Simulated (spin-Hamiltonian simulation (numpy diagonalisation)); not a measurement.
# Tetrahedral Co²⁺: spin levels against field

Levels of a spin Hamiltonian for high-spin Co²⁺ in a tetrahedral site with the field along y. Spin S = 3/2; g = 2.3067, 2.2892 and 2.2993 along x, y and z; D = 95100 MHz; E = 18300 MHz.

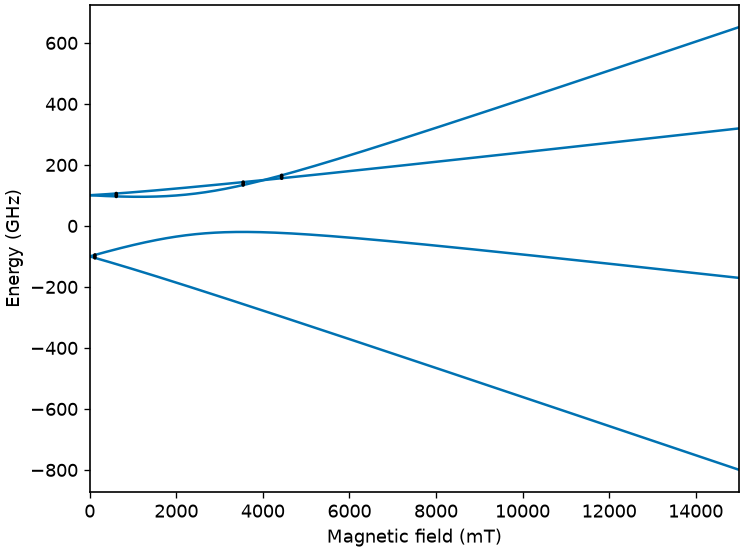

The diagram has 4 levels: 2S + 1 = 4 for the electron spin; the nucleus is left out. At zero field they fall into two groups, 200000 MHz apart. The splitting is the zero-field splitting of the electron spin. Short strokes mark the allowed transitions at 9.5 GHz: 118.8 mT, 613.1 mT, 3544.6 mT and 4434.3 mT. Levels 2 and 3, counted from below, come closest at 2341 mT, where 133000 MHz still part them. Levels 3 and 4, counted from below, cross at 4022 mT.

Unless a measurement is named, the values are calculated.
